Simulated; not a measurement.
Na₃TlCl₄: single-point calculation

System: Na₃TlCl₄ (8 atoms in the cell).
Method: DFT, PBE, plane waves, PAW.

The structure was made by a generator, so it may or may not be a known phase.

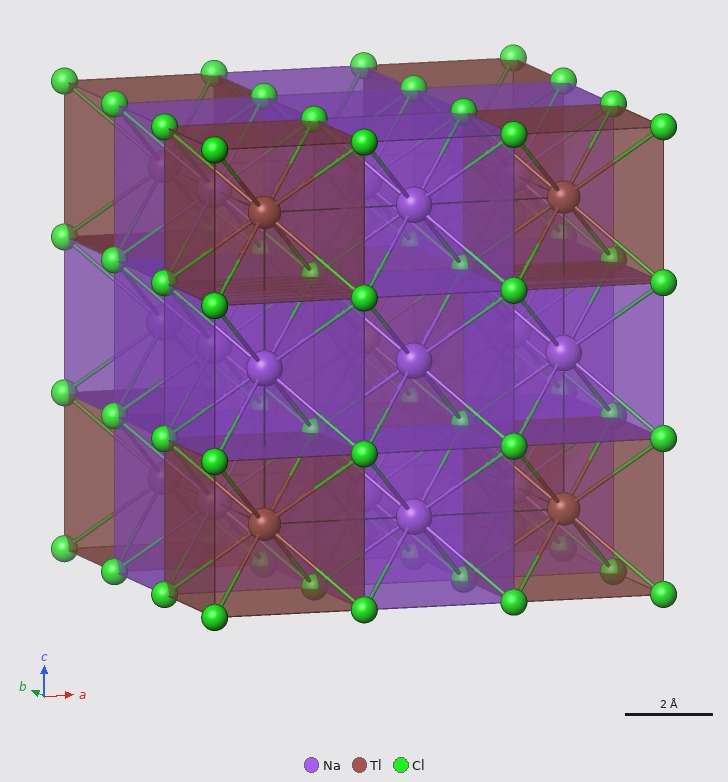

*The structure (polyhedral view of the cell 2 times as large as that of the calculation, set on its symmetry axes, seen slightly off an axis; polyhedra are completed across the faces of the cell).*

### Input file
```yaml
crystal:
  lattice:
    - [-3.6524337232, 3.6524337232, 3.6524337232]
    - [3.6524337232, -3.6524337232, 3.6524337232]
    - [3.6524337232, 3.6524337232, -3.6524337232]
  atoms:
    - { symbol: Na, position: [0.5, 0.5, 0.0] }
    - { symbol: Na, position: [0.5, 0.0, 0.5] }
    - { symbol: Na, position: [0.0, 0.5, 0.5] }
    - { symbol: Tl, position: [0.0, 0.0, 0.0] }
    - { symbol: Cl, position: [0.5, 0.5, 0.5] }
    - { symbol: Cl, position: [0.0, 0.0, 0.5] }
    - { symbol: Cl, position: [0.0, 0.5, 0.0] }
    - { symbol: Cl, position: [0.5, 0.0, 0.0] }
basis:
  ecutwfc: 420
kpoints:
  mp_grid: { grid: [6, 6, 6] }
hamiltonian:
  xc: pbe
scf:
  occupations: { method: fermi_dirac, width: 0.3 }
  n_extra_bands: 0
  max_iter: 80
output:
  forces: true
  eigenvalues: true
  stress: true
```

Run as:
```bash
dft run input.yaml --threads 1 --pin off --max-ram 2048MiB --backend cpu --events-out ev --progress --plain --runs-dir out
```

### Output
```
Error: inconsistent input (scf.n_extra_bands, scf.occupations.method): n_bands = 34 leaves no empty band above the 34 bands per channel that the deck's 68 electrons occupy, and the occupations search for the Fermi level (a smearing at a finite width, or tetrahedra): a level found among occupied bands alone can fill a metal as an insulator; raise scf.n_extra_bands until at least 35 bands are solved (omitted, it auto-derives to 46) (see scf.n_extra_bands in the input reference)
```

### Outcome

| quantity | value |
| --- | --- |
| outcome | refused by the program |
| space group (tolerance 0.01 Å) | Im-3m (229) |
| hardware | 1 thread of Arm Neoverse N1, 54 GiB of memory available, shared host |

A setting was made wrong on purpose: too few bands (`scf.n_extra_bands` and `scf.occupations`). Smearing needs empty bands above the Fermi level. The program refused the input: “inconsistent input (scf.n_extra_bands, scf.occupations.method): n_bands = 34 leaves no empty band above the 34 bands per channel that the deck's 68 electrons occupy, and the occupations search for the Fermi level (a smearing at a finite width, or tetrahedra): a level found among occupied bands alone can fill a metal as an insulator …”

The run behind this (8 atoms in its input) lasted 0.11 s of wall time on one thread of Arm Neoverse N1. The machine was shared, so the time is rough. The program was a development build.
